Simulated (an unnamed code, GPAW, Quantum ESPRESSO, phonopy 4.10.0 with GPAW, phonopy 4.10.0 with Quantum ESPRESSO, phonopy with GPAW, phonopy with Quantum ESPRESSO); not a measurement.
# C (P6/mmm): frozen phonons in the unit cell

Wanted: relaxed cell and Γ modes of C (P6/mmm), from more than one program.

Calculated with Quantum ESPRESSO 7.5; DFT LDA, plane waves, GBRV ultrasoft pseudopotentials (first level).

**1. Set-up**

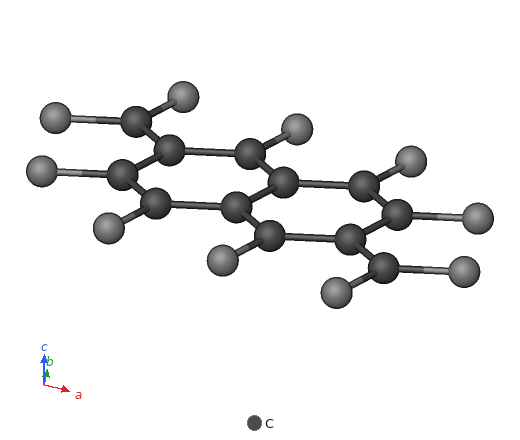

The starting structure, seen slightly off an axis (carbon dark grey). 3×2×1 cells are drawn. Some periodic images of atoms are drawn too.

The cell holds 2 atoms: 2 C. Its edges and angles: a = 2.460 Å, b = 2.460 Å, c = 20.000 Å, α = 90.0°, β = 90.0°, γ = 120.0°. Vacuum lies along c.

**2. A first look**

A cheap run with smearing and empty bands tells whether the crystal has a gap, which sets the smearing width and the k meshes later on.

This step: DFT LDA, scalar-relativistic, plane waves, PAW; PAW set soft_1 (unnamed code).

Contents of input.yaml:

```yaml
crystal:
  lattice:
    - [2.46, 0.0, 0.0]
    - [-1.23, 2.13042, 0.0]
    - [0.0, 0.0, 20.0]
  atoms:
    - { symbol: C, position: [0.333333, 0.666667, 0.5] }
    - { symbol: C, position: [0.666667, 0.333333, 0.5] }
kpoints:
  mp_grid: { grid: [9, 9, 1] }
hamiltonian:
  xc: lda
  pseudopotentials: { kind: paw, paw: { folder: soft_1 }, xc_functional: pbe }
scf:
  occupations: { method: gaussian, width: 0.1 }
output:
  forces: true
  stress: true
  eigenvalues: true
```

On the command line:

```console
> dft run input.yaml --threads 2 --pin off --max-ram 5120MiB --backend cpu --events-out ev --progress --plain --runs-dir out
```

Numbers of over 12 decimals in the logs are rounded to 6 here.

What it wrote:

```text
Warning: the atoms were moved onto the symmetric positions of the space group found under crystal.symmetry.tolerance 1.0e-5 (fractional; no operation is sought that the atoms, as they stand in a round, miss by more than twice it, and no atom is moved by as much as it), and the run uses the moved positions. Before a round's move an operation carried an atom to 2.46e-6 Å from where it should land, the largest such dist [...]
Engine: dft, aarch64-unknown-linux-gnu
Pseudopotentials: kind: paw
Pseudopotential: C, paw, valence charge 4, recommended cutoff 420 eV (normal), soft_1/C.paw
Functional definition: SPW92
  exchange = slater_x
  correlation = pw_c
Crystal: 2 atoms, lattice volume = 104.817 Å³
Basis set: ecut = 420 eV, 1981 PW (Γ)
Bands: 8, of which v1, the nominal top of the filled ones, is band 4 counted from 1 (3 counted from 0)
Symmetry: 24 space group operations
[...]
E_ewald      = 1302.398437
  E_core_change = 0.125665  (= ΣΔE_core)
  E_smearing   = -0.002786  (= −TS)
  E_closure    = -0.000000  (closes the sum)
  Σ components = -485.907078   (vs F -485.907078, Δ=0.00e0)
--- Forces (eV/Å), atoms counted from 1 ---
  atom   1  C     -0.00000000     0.00000000     0.00000000
  atom   2  C      0.00000000    -0.00000000     0.00000000
  max |Σ_I F_I| component: 3.70e-17 eV/Å
--- Stress (GPa, compression-positive) ---
       -1.315629       0.000000       0.000000
        0.000000      -1.315629       0.000000
        0.000000       0.000000       0.002400
  P = ⅓ Tr σ = -0.8763 GPa (-8.763 kbar)
--- Band table (eV; the first three rows and the last of 12) ---
  k-point 0: bands = ["-21.9873", "-10.3168", "-5.6513", "-5.6513", "0.7664", "1.7057", "1.9707", "2.8914"]
  k-point 1: bands = ["-21.6968", "-9.9657", "-6.7451", "-6.2281", "1.1613", "2.1075", "2.3786", "3.2944"]
  k-point 2: bands = ["-20.8307", "-9.2602", "-8.9304", "-7.3915", "2.3448", "3.3041", "3.6023", "4.4913"]
  k-point 11: bands = ["-15.0389", "-15.0389", "-13.2743", "-2.6246", "-2.6246", "7.7724", "10.2796", "10.2796"]
[key lines of the parts left out:]
SCF converged after 6 iterations
Free energy (F): -485.907078 eV
Fermi energy:    -2.624613 eV
```

Elapsed: 1.1 s, on 2 threads of Arm Neoverse V1, shared host; peak memory 0.26 GiB; 1.5 s of CPU time.

Numbers from this step:

```yaml
gap_on_the_k_mesh: 3.12e-11 eV
area_per_atom: 2.62 Å²
```

No gap opens on this mesh, so smearing is kept.

**3. The level's own cell, Quantum ESPRESSO LDA**

A level has its own equilibrium cell, which is sought here; levels that aren't relaxed below take the first one's cell. Plane waves with GBRV ultrasoft potentials: the basis doesn't move with the atoms and converges with the cutoff.

This step: DFT LDA, plane waves, GBRV ultrasoft pseudopotentials (Quantum ESPRESSO 7.5).

Contents of relax.py:

```python
import os
import numpy as np
from ase.io import read, write
from ase.calculators.espresso import Espresso, EspressoProfile
from ase.constraints import FixSymmetry
from ase.optimize import BFGS
from ase.filters import FrechetCellFilter

def calculator(label):
    return Espresso(profile=EspressoProfile(command='mpirun -n 2 pw.x -nk 2', pseudo_dir=os.path.abspath('pseudo')), directory=label,
                    pseudopotentials={'C': 'C.upf'}, kpts=(21, 21, 1),
                    input_data=dict(ecutwfc=61.0, ecutrho=366.0, occupations='smearing', smearing='fd', degauss=0.00735, conv_thr=1e-10,
                                    mixing_beta=0.7, electron_maxstep=200, tprnfor=True, tstress=True))

atoms = read('POSCAR')
atoms.set_constraint(FixSymmetry(atoms, symprec=1e-3))
atoms.calc = calculator('relax')
opt = BFGS(FrechetCellFilter(atoms, mask=[1, 1, 0, 0, 0, 1]), trajectory='relax.traj')
if not opt.run(fmax=0.002, steps=80):
    raise RuntimeError('relaxation not converged')
print('cell', atoms.cell.cellpar().round(4), 'volume per atom', round(atoms.get_volume() / len(atoms), 4))
```

Contents of POSCAR:

```
C 
 1.0000000000000000
     2.4600000000000000    0.0000000000000000    0.0000000000000000
    -1.2300000000000000    2.1304200000000000    0.0000000000000000
     0.0000000000000000    0.0000000000000000   20.0000000000000000
 C  
   2
Direct
  0.3333329999999999  0.6666669999999999  0.5000000000000000
  0.6666670000000000  0.3333330000000000  0.5000000000000000
```

On the command line:

```console
> python relax.py
```

What it wrote:

```text
[clock times left out]
Step          Energy          fmax
BFGS:    0     -313.649209        0.446449
BFGS:    1     -313.653461        0.229790
BFGS:    2     -313.654935        0.003514
BFGS:    3     -313.654936        0.000047
cell [  2.444   2.444  20.     90.     90.    120.   ] volume per atom 51.7294
```

Relaxation path:

```
step  energy less that of the first step (eV)  volume (Å³)
   1                                   0.0000       104.82
   2                                  -0.0043       104.15
   3                                  -0.0057       103.45
   4                                  -0.0057       103.46
```

```
cell as run  before  after  change
      a (Å)   2.460  2.444  -0.6 %
      b (Å)   2.460  2.444  -0.6 %
```

The relaxed structure:

```
CELL_PARAMETERS angstrom
2.44401 0.00000 0.00000
-1.22201 2.11658 0.00000
0.00000 0.00000 20.00000
ATOMIC_POSITIONS crystal
C 0.33333 0.66667 0.50000
C 0.66667 0.33333 0.50000
```

Worked out from the results:

* area per atom: 2.586 Å²

The cutoff is raised for this step, since the stress converges more slowly than the forces and a low one would shrink the cell.

**4. Forces on displaced atoms, Quantum ESPRESSO LDA (own cell)**

At the zone centre all cells move alike, so single atoms of the unit cell are moved, by 0.02 Å along the few directions that symmetry leaves unlike. In this tall cell the chosen directions point almost along c, so the in-plane shifts are only some thousandths of an Å and the in-plane and shear modes carry more noise.

Contents of forces.py:

```python
import os
import numpy as np
from ase.io import read, write
from ase.calculators.espresso import Espresso, EspressoProfile
from glob import glob

def calculator(label):
    return Espresso(profile=EspressoProfile(command='mpirun -n 2 pw.x -nk 2', pseudo_dir=os.path.abspath('pseudo')), directory=label,
                    pseudopotentials={'C': 'C.upf'}, kpts=(21, 21, 1),
                    input_data=dict(ecutwfc=45.0, ecutrho=270.0, occupations='smearing', smearing='fd', degauss=0.00735, conv_thr=1e-10,
                                    mixing_beta=0.7, electron_maxstep=200, tprnfor=True, tstress=False))

forces = []
for name in sorted(glob('POSCAR-*')):
    atoms = read(name, format='vasp')
    atoms.calc = calculator(name.replace('POSCAR', 'disp'))
    forces.append(atoms.get_forces())
    print(name, 'energy', round(atoms.get_potential_energy(), 6), 'eV  largest force', round(float(abs(forces[-1]).max()), 5), 'eV/A', flush=True)
np.save('forces.npy', np.array(forces))
```

Contents of POSCAR:

```
C 
 1.0000000000000000
     2.4440114733603013    0.0000000000000000    0.0000000000000000
    -1.2220057116801508    2.1165760375044118    0.0000000000000000
     0.0000000000000000    0.0000000000000000   20.0000000000000000
 C  
   2
Direct
  0.3333333333333333  0.6666666666666666  0.5000000000000000
  0.6666666666666666  0.3333333333333333  0.5000000000000000
```

Contents of displace.py:

```python
import phonopy
from phonopy.interface.calculator import read_crystal_structure, write_supercells_with_displacements

cell, info = read_crystal_structure('POSCAR', interface_mode='vasp')
ph = phonopy.Phonopy(cell, supercell_matrix=[1, 1, 1], primitive_matrix='P')
ph.generate_displacements(distance=0.02)
write_supercells_with_displacements('vasp', ph.supercell, ph.supercells_with_displacements)
ph.save('phonopy_disp.yaml')
print(len(ph.supercells_with_displacements), 'displaced supercells of', len(ph.supercell), 'atoms')
```

On the command line:

```console
> python displace.py
> python forces.py
```

What it wrote:

```text
POSCAR-001 energy -313.647382 eV  largest force 0.35512 eV/A
```

The largest force component is 0.36 eV/Å. The forces are taken at 45 Ry, well under the cutoff of the relaxation, so they carry a larger basis error.

**5. From forces to phonons, Quantum ESPRESSO LDA (own cell)**

Forces over shifts give the constants, symmetry fills in the rest, and the drift of the forces is removed so that the acoustic modes vanish at Γ.

Contents of phonons.py:

```python
import numpy as np
import phonopy

ph = phonopy.load('phonopy_disp.yaml', produce_fc=False, is_nac=False)
f = np.load('forces.npy')
ph.forces = f - f.mean(axis=1, keepdims=True)
ph.produce_force_constants()
ph.symmetrize_force_constants()
ph.run_qpoints([[0, 0, 0]])
print('THz', np.round(ph.qpoints.frequencies[0], 3))
ph.set_irreps([0, 0, 0], degeneracy_tolerance=0.05)
ph.show_irreps()
```

On the command line:

```console
> python phonons.py
```

What it wrote:

```text
THz [-0.    -0.     0.    26.981 47.517 47.517]

-------------------------------
  Irreducible representations
-------------------------------
q-point: [0. 0. 0.]
Point group: 6/mmm
Point group at q-point: 6/mmm

Original rotation matrices:

     1         2         3         4         5         6
 --------  --------  --------  --------  --------  --------
  1  0  0  -1  0  0   1 -1  0  -1  1  0   0 -1  0   0  1  0
  0  1  0   0 -1  0   1  0  0  -1  0  0   1 -1  0  -1  1  0
  0  0  1   0  0 -1   0  0  1   0  0 -1   0  0  1   0  0 -1

     7         8         9        10        11        12
 --------  --------  --------  --------  --------  --------
 -1  0  0   1  0  0  -1  1  0   1 -1  0   0  1  0   0 -1  0
  0 -1  0   0  1  0  -1  0  0   1  0  0  -1  1  0   1 -1  0
  0  0  1   0  0 -1   0  0  1   0  0 -1   0  0  1   0  0 -1

    13        14        15        16        17        18
 --------  --------  --------  --------  --------  --------
  0 -1  0   0  1  0  -1  0  0   1  0  0  -1  1  0   1 -1  0
 -1  0  0   1  0  0  -1  1  0   1 -1  0   0  1  0   0 -1  0
  0  0 -1   0  0  1   0  0 -1   0  0  1   0  0 -1   0  0  1

    19        20        21        22        23        24
 --------  --------  --------  --------  --------  --------
  0  1  0   0 -1  0   1  0  0  -1  0  0   1 -1  0  -1  1  0
  1  0  0  -1  0  0   1 -1  0  -1  1  0   0 -1  0   0  1  0
  0  0 -1   0  0  1   0  0 -1   0  0  1   0  0 -1   0  0  1

Transformation matrix:

 1.000  0.000  0.000
 0.000  1.000  0.000
 0.000  0.000  1.000

Rotation matrices after transformation matrix:

     E         i        C6        S3        C3        S6
 --------  --------  --------  --------  --------  --------
  1  0  0  -1  0  0   1 -1  0  -1  1  0   0 -1  0   0  1  0
  0  1  0   0 -1  0   1  0  0  -1  0  0   1 -1  0  -1  1  0
  0  0  1   0  0 -1   0  0  1   0  0 -1   0  0  1   0  0 -1

    C2        sgh       C3        S6        C6        S3
 --------  --------  --------  --------  --------  --------
 -1  0  0   1  0  0  -1  1  0   1 -1  0   0  1  0   0 -1  0
  0 -1  0   0  1  0  -1  0  0   1  0  0  -1  1  0   1 -1  0
  0  0  1   0  0 -1   0  0  1   0  0 -1   0  0  1   0  0 -1

   C2''       sgv       C2'       sgd      C2''       sgv
 --------  --------  --------  --------  --------  --------
  0 -1  0   0  1  0  -1  0  0   1  0  0  -1  1  0   1 -1  0
 -1  0  0   1  0  0  -1  1  0   1 -1  0   0  1  0   0 -1  0
  0  0 -1   0  0  1   0  0 -1   0  0  1   0  0 -1   0  0  1

    C2'       sgd      C2''       sgv       C2'       sgd
 --------  --------  --------  --------  --------  --------
  0  1  0   0 -1  0   1  0  0  -1  0  0   1 -1  0  -1  1  0
  1  0  0  -1  0  0   1 -1  0  -1  1  0   0 -1  0   0  1  0
  0  0 -1   0  0  1   0  0 -1   0  0  1   0  0 -1   0  0  1

Character table:

  1 (  -0.000): Not found. Try adjusting tolerance value in IRREPS.
    ( 3,   0.0) ( 3, 180.0) ( 2,   0.0) ( 2, 180.0) ( 0,   0.0) ( 0,   0.0)
    ( 1, 180.0) ( 1,   0.0) ( 0,   0.0) ( 0,   0.0) ( 2,   0.0) ( 2, 180.0)
    ( 1, 180.0) ( 1,   0.0) ( 1, 180.0) ( 1,   0.0) ( 1, 180.0) ( 1,   0.0)
    ( 1, 180.0) ( 1,   0.0) ( 1, 180.0) ( 1,   0.0) ( 1, 180.0) ( 1,   0.0)

  4 (  26.981): B1g
    ( 1,   0.0) ( 1,   0.0) ( 1, 180.0) ( 1, 180.0) ( 1,   0.0) ( 1,   0.0)
    ( 1, 180.0) ( 1, 180.0) ( 1,   0.0) ( 1,   0.0) ( 1, 180.0) ( 1, 180.0)
    ( 1, 180.0) ( 1, 180.0) ( 1,   0.0) ( 1,   0.0) ( 1, 180.0) ( 1, 180.0)
    ( 1,   0.0) ( 1,   0.0) ( 1, 180.0) ( 1, 180.0) ( 1,   0.0) ( 1,   0.0)

  5 (  47.517): E2g
    ( 2,   0.0) ( 2,   0.0) ( 1, 180.0) ( 1, 180.0) ( 1, 180.0) ( 1, 180.0)
    ( 2,   0.0) ( 2,   0.0) ( 1, 180.0) ( 1, 180.0) ( 1, 180.0) ( 1, 180.0)
    ( 0,   0.0) ( 0,   0.0) ( 0,   0.0) ( 0,   0.0) ( 0,   0.0) ( 0,   0.0)
    ( 0,   0.0) ( 0,   0.0) ( 0,   0.0) ( 0,   0.0) ( 0,   0.0) ( 0,   0.0)
```

Numbers from this step:

```
highest optical zone-centre mode (no LO-TO term) : 1585 cm⁻¹
lowest optical zone-centre mode                  : 900.0 cm⁻¹
```

No LO-TO term; unit eigenvectors of the mass-weighted matrix. Modes at Γ:

```
mode  frequency (cm⁻¹)
   1               0.0
   2               0.0
   3               0.0
   4             900.0
   5            1585.0
   6            1585.0
```

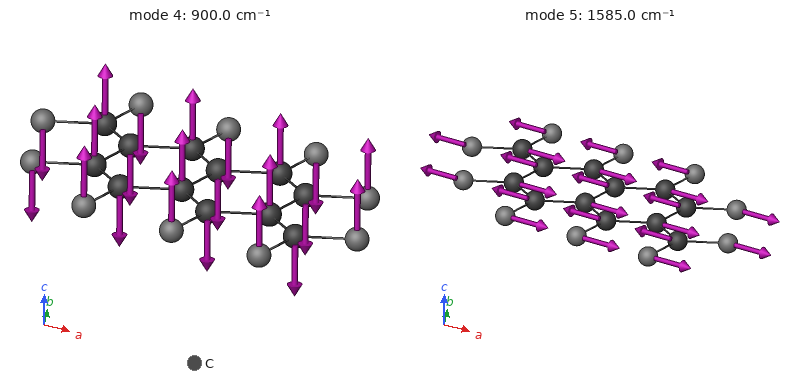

Displacement patterns of modes 4 and 5 at Γ; arrows are exaggerated. 3×2×1 cells are drawn. Some periodic images of atoms are drawn too.

The lowest optical mode at Γ lies at 900 cm⁻¹.

**6. Displaced cells, GPAW LDA**

Plane waves don't move with the atoms and converge with the cutoff; the PAW setups add fixed atomic parts. In this tall cell the chosen directions point almost along c, so the in-plane shifts are only some thousandths of an Å and the in-plane and shear modes carry more noise.

This step: DFT LDA, scalar-relativistic, plane waves, GPAW PAW setups (GPAW 26.7.0).

Contents of forces.py:

```python
import os
import numpy as np
from ase.io import read, write
from gpaw import GPAW, PW, FermiDirac
from glob import glob
from ase.parallel import parprint, world

def calculator(label):
    return GPAW(mode=PW(650), xc='LDA', kpts={'size': (21, 21, 1), 'gamma': True}, occupations=FermiDirac(0.1),
                convergence={'forces': 1e-4, 'density': 1e-7}, maxiter=200, txt=label + '.txt')

forces = []
for name in sorted(glob('POSCAR-*')):
    atoms = read(name, format='vasp')
    atoms.calc = calculator(name.replace('POSCAR', 'disp'))
    forces.append(atoms.get_forces())
    parprint(name, 'energy', round(atoms.get_potential_energy(), 6), 'eV  largest force', round(float(abs(forces[-1]).max()), 5), 'eV/A', flush=True)
if world.rank == 0:
    np.save('forces.npy', np.array(forces))
```

POSCAR is that of step 4.

displace.py is that of step 4.

On the command line:

```console
> python displace.py
> mpirun -n 2 gpaw python forces.py
```

What it wrote:

```text
POSCAR-001 energy -20.197594 eV  largest force 0.35157 eV/A
```

Numbers from this step:

```
net force left over, by displaced cell : 5.00e-5 eV/Å
```

The largest force component is 0.35 eV/Å.

**7. Force constants by phonopy, GPAW LDA**

phonons.py is that of step 5.

On the command line:

```console
> python phonons.py
```

What it wrote:

```text
THz [-0.    -0.     0.    26.845 47.709 47.709]

-------------------------------
  Irreducible representations
-------------------------------
q-point: [0. 0. 0.]
Point group: 6/mmm
Point group at q-point: 6/mmm

Original rotation matrices:

     1         2         3         4         5         6
 --------  --------  --------  --------  --------  --------
  1  0  0  -1  0  0   1 -1  0  -1  1  0   0 -1  0   0  1  0
  0  1  0   0 -1  0   1  0  0  -1  0  0   1 -1  0  -1  1  0
  0  0  1   0  0 -1   0  0  1   0  0 -1   0  0  1   0  0 -1

     7         8         9        10        11        12
 --------  --------  --------  --------  --------  --------
 -1  0  0   1  0  0  -1  1  0   1 -1  0   0  1  0   0 -1  0
  0 -1  0   0  1  0  -1  0  0   1  0  0  -1  1  0   1 -1  0
  0  0  1   0  0 -1   0  0  1   0  0 -1   0  0  1   0  0 -1

    13        14        15        16        17        18
 --------  --------  --------  --------  --------  --------
  0 -1  0   0  1  0  -1  0  0   1  0  0  -1  1  0   1 -1  0
 -1  0  0   1  0  0  -1  1  0   1 -1  0   0  1  0   0 -1  0
  0  0 -1   0  0  1   0  0 -1   0  0  1   0  0 -1   0  0  1

    19        20        21        22        23        24
 --------  --------  --------  --------  --------  --------
  0  1  0   0 -1  0   1  0  0  -1  0  0   1 -1  0  -1  1  0
  1  0  0  -1  0  0   1 -1  0  -1  1  0   0 -1  0   0  1  0
  0  0 -1   0  0  1   0  0 -1   0  0  1   0  0 -1   0  0  1

Transformation matrix:

 1.000  0.000  0.000
 0.000  1.000  0.000
 0.000  0.000  1.000

Rotation matrices after transformation matrix:

     E         i        C6        S3        C3        S6
 --------  --------  --------  --------  --------  --------
  1  0  0  -1  0  0   1 -1  0  -1  1  0   0 -1  0   0  1  0
  0  1  0   0 -1  0   1  0  0  -1  0  0   1 -1  0  -1  1  0
  0  0  1   0  0 -1   0  0  1   0  0 -1   0  0  1   0  0 -1

    C2        sgh       C3        S6        C6        S3
 --------  --------  --------  --------  --------  --------
 -1  0  0   1  0  0  -1  1  0   1 -1  0   0  1  0   0 -1  0
  0 -1  0   0  1  0  -1  0  0   1  0  0  -1  1  0   1 -1  0
  0  0  1   0  0 -1   0  0  1   0  0 -1   0  0  1   0  0 -1

   C2''       sgv       C2'       sgd      C2''       sgv
 --------  --------  --------  --------  --------  --------
  0 -1  0   0  1  0  -1  0  0   1  0  0  -1  1  0   1 -1  0
 -1  0  0   1  0  0  -1  1  0   1 -1  0   0  1  0   0 -1  0
  0  0 -1   0  0  1   0  0 -1   0  0  1   0  0 -1   0  0  1

    C2'       sgd      C2''       sgv       C2'       sgd
 --------  --------  --------  --------  --------  --------
  0  1  0   0 -1  0   1  0  0  -1  0  0   1 -1  0  -1  1  0
  1  0  0  -1  0  0   1 -1  0  -1  1  0   0 -1  0   0  1  0
  0  0 -1   0  0  1   0  0 -1   0  0  1   0  0 -1   0  0  1

Character table:

  1 (  -0.000): Not found. Try adjusting tolerance value in IRREPS.
    ( 3,   0.0) ( 3, 180.0) ( 2,   0.0) ( 2, 180.0) ( 0,   0.0) ( 0,   0.0)
    ( 1, 180.0) ( 1,   0.0) ( 0,   0.0) ( 0,   0.0) ( 2,   0.0) ( 2, 180.0)
    ( 1, 180.0) ( 1,   0.0) ( 1, 180.0) ( 1,   0.0) ( 1, 180.0) ( 1,   0.0)
    ( 1, 180.0) ( 1,   0.0) ( 1, 180.0) ( 1,   0.0) ( 1, 180.0) ( 1,   0.0)

  4 (  26.845): B1g
    ( 1,   0.0) ( 1,   0.0) ( 1, 180.0) ( 1, 180.0) ( 1,   0.0) ( 1,   0.0)
    ( 1, 180.0) ( 1, 180.0) ( 1,   0.0) ( 1,   0.0) ( 1, 180.0) ( 1, 180.0)
    ( 1, 180.0) ( 1, 180.0) ( 1,   0.0) ( 1,   0.0) ( 1, 180.0) ( 1, 180.0)
    ( 1,   0.0) ( 1,   0.0) ( 1, 180.0) ( 1, 180.0) ( 1,   0.0) ( 1,   0.0)

  5 (  47.709): E2g
    ( 2,   0.0) ( 2,   0.0) ( 1, 180.0) ( 1, 180.0) ( 1, 180.0) ( 1, 180.0)
    ( 2,   0.0) ( 2,   0.0) ( 1, 180.0) ( 1, 180.0) ( 1, 180.0) ( 1, 180.0)
    ( 0,   0.0) ( 0,   0.0) ( 0,   0.0) ( 0,   0.0) ( 0,   0.0) ( 0,   0.0)
    ( 0,   0.0) ( 0,   0.0) ( 0,   0.0) ( 0,   0.0) ( 0,   0.0) ( 0,   0.0)
```

Numbers from this step:

```
highest optical zone-centre mode (no LO-TO term) : 1591 cm⁻¹
lowest optical zone-centre mode                  : 895.5 cm⁻¹
```

No LO-TO term; unit eigenvectors of the mass-weighted matrix. Modes at Γ:

```
mode  frequency (cm⁻¹)
   1               0.0
   2               0.0
   3               0.0
   4             895.5
   5            1591.4
   6            1591.4
```

The highest optical mode goes from 1585 cm⁻¹ in the first level to 1591 cm⁻¹ in the same cell.

**8. The two compared: Quantum ESPRESSO LDA GBRV ultrasoft 45 (own cell) and GPAW LDA 650**

Modes are matched by rank at each shared wavevector, so modes of unlike symmetry can be paired where their order differs.

Worked out from the results:

```
root-mean-square difference : 5.84 cm⁻¹
largest difference          : 6.39 cm⁻¹
```

Mode numbers are those of the first run; the acoustic modes at Γ are left out. Frequencies side by side, by row:

```
q (reciprocal lattice)  mode  Quantum ESPRESSO LDA GBRV ultrasoft 45 (own cell) (cm⁻¹)  GPAW LDA 650 (cm⁻¹)
                 0 0 0     4                                                       900                895.5
                 0 0 0     5                                                      1585                 1591
                 0 0 0     6                                                      1585                 1591
```

The largest difference on the solved modes is 6.4 cm⁻¹, 0.40 % of the first level's highest frequency, between 1585 and 1591 cm⁻¹ as paired by rank.

(Part 1 of 2 ends here.)

[Host names and launcher messages were left out of these logs when they were recorded.]

[Logs are printed without paths, hosts, clocks, repeated set-up lines and the standing remarks that a program may print on its own settings, such as how far it seeks lower states.]

[Hosts, paths, dates, database ids (printed as entryN), source tags and the programs' standing remarks are cut or masked in the printed files.]
